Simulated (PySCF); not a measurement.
**NMR shielding calculation of C5H8F4**

C5H8F4, computed with GIAO PBE0/pcSseg-1 NMR shielding, non-relativistic, gas phase (PySCF 2.14.0).

The geometry comes from this level: GFN2-xTB. Figures and captions count atoms from 1; the log counts them from 0 in places.

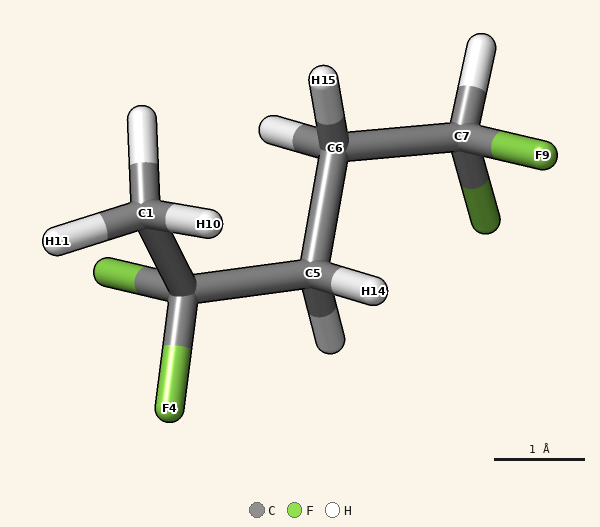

**Figure 1.** The structure (stick view, seen at a tilt; atoms are numbered from 1 in the order of the input). Bond lengths as drawn: C–C 1.52 to 1.53 Å, C–F 1.35 to 1.37 Å and C–H 1.09 to 1.10 Å.

### Key numbers

```tsv
quantity	value
outcome	converged
total energy	−594.078669 hartree
HOMO	−9.35 eV
LUMO	1.28 eV
dipole moment	3.00 D
isotropic shielding, C	57.3 to 162.2 ppm
isotropic shielding, F	280.0 to 316.6 ppm
isotropic shielding, H	25.3 to 30.4 ppm
hardware	1 CPU thread, shared host
wall time	20 s
peak memory	1.1 GiB
```

### The input
```
{"job": {"xc": "PBE0", "basis": "pcSseg-1", "kind": "nmr", "pop": false}, "charge": 0, "multiplicity": 1}
C      2.176947     0.516030    -0.117609
C      1.319054    -0.708192     0.146157
F      1.242329    -0.923671     1.496701
F      1.957367    -1.815618    -0.340131
C     -0.091048    -0.675323    -0.438910
C     -0.954182     0.425615     0.177281
C     -2.369191     0.378897    -0.380667
F     -2.943433    -0.828159    -0.170741
F     -2.361435     0.564601    -1.724462
H      2.207506     0.721138    -1.183381
H      3.186333     0.322504     0.238514
H      1.774421     1.371881     0.415082
H     -0.551200    -1.647558    -0.244533
H     -0.013931    -0.542272    -1.519108
H     -0.547641     1.412873    -0.045713
H     -1.007846     0.295924     1.259294
H     -3.031049     1.143360     0.055539
```

The first line tells a small driver script what to run in PySCF; the rest is the geometry in Å.

Run as:
```bash
OMP_NUM_THREADS=1 python <driver script> task.json out
```

### The program's output
```
coarse grid: 14736 points
cycle   1  E = -593.8459733816  dE =  1.092e+00  |g| = 9.503e-01  |ddm| = 3.425e+00
cycle   2  E = -593.7216335948  dE =  1.243e-01  |g| = 1.347e+00  |ddm| = 1.262e+00
cycle   3  E = -593.9969260377  dE = -2.753e-01  |g| = 8.316e-02  |ddm| = 7.663e-01
cycle   4  E = -593.9980742713  dE = -1.148e-03  |g| = 3.924e-02  |ddm| = 8.144e-02
cycle   5  E = -593.9984125810  dE = -3.383e-04  |g| = 5.640e-03  |ddm| = 3.293e-02
cycle   6  E = -593.9984175704  dE = -4.989e-06  |g| = 2.572e-03  |ddm| = 5.350e-03
final grid: 145432 points
cycle   7  E = -594.0786474220  dE = -6.298e-05  |g| = 1.024e-02  |ddm| = 2.721e-02
cycle   8  E = -594.0786308961  dE =  1.653e-05  |g| = 1.450e-02  |ddm| = 1.675e-02
cycle   9  E = -594.0786686571  dE = -3.776e-05  |g| = 1.036e-03  |ddm| = 9.267e-03
cycle  10  E = -594.0786688477  dE = -1.906e-07  |g| = 2.561e-04  |ddm| = 9.697e-04
cycle  11  E = -594.0786688588  dE = -1.111e-08  |g| = 6.392e-05  |ddm| = 1.970e-04
cycle  12  E = -594.0786688596  dE = -7.253e-10  |g| = 2.134e-05  |ddm| = 5.528e-05
```

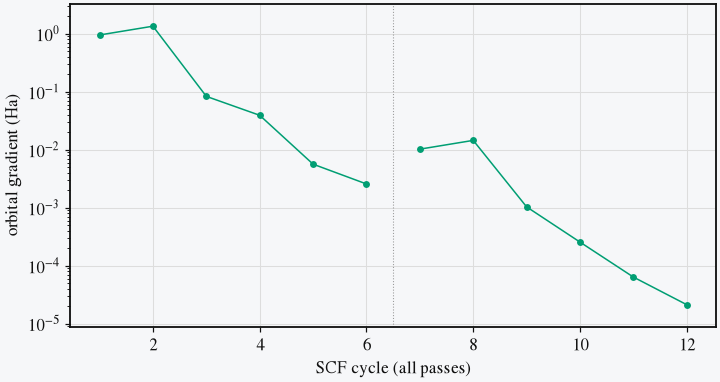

**Figure 2.** Convergence of the self-consistent field: orbital gradient against the SCF cycle. The dotted line marks the change from a coarse to the final integration grid. The first 6 cycles use a coarse grid, the final grid takes over at cycle 7, and the field converges after 12 cycles in all.

```
converged SCF energy = -594.0786688596

GIAO shielding tensors (ppm)
atom      isotropic    diamagn.    paramagn.     s11        s22        s33       span
  0 C      162.231     251.227     -88.996    145.174    153.504    188.015     42.841
  1 C       57.281     241.207    -183.926     41.979     54.028     75.836     33.857
  2 F      294.294     476.311    -182.017    198.698    323.068    361.116    162.418
  3 F      279.953     472.650    -192.697    188.490    312.225    339.144    150.654
  4 C      153.973     252.129     -98.156    138.911    145.854    177.154     38.243
  5 C      152.861     250.913     -98.052    142.608    144.436    171.538     28.930
  6 C       65.878     237.161    -171.282     44.401     67.989     85.244     40.844
  7 F      316.551     473.066    -156.515    204.051    330.978    414.624    210.573
  8 F      315.682     473.889    -158.208    201.069    333.661    412.315    211.246
  9 H       30.402      30.108       0.294     26.605     28.671     35.931      9.327
 10 H       29.761      27.756       2.005     26.124     27.382     35.777      9.653
 11 H       30.215      31.034      -0.819     25.969     29.877     34.799      8.830
 12 H       29.204      31.472      -2.268     24.007     30.427     33.176      9.169
 13 H       29.723      32.195      -2.471     25.047     30.442     33.681      8.633
 14 H       30.070      32.379      -2.309     25.704     30.393     34.113      8.409
 15 H       29.688      31.706      -2.019     25.341     29.841     33.881      8.539
 16 H       25.272      26.442      -1.170     22.839     23.381     29.597      6.758
```

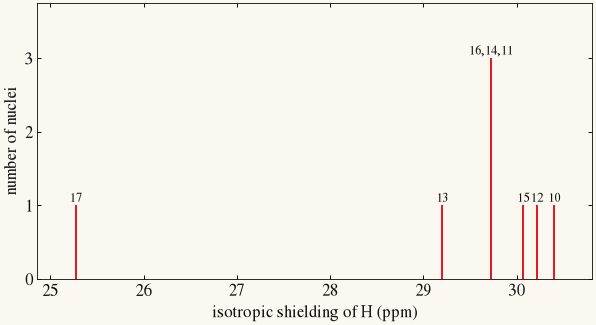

**Figure 3.** Isotropic shieldings of the hydrogen nuclei in this fixed geometry, labelled by atom number; shielding grows to the right, so chemical shift grows to the left. The least shielded is H17 (25.3 ppm), the most shielded H10 (30.4 ppm).

Hardware: one thread of Arm Neoverse V2. The machine was shared with other jobs.
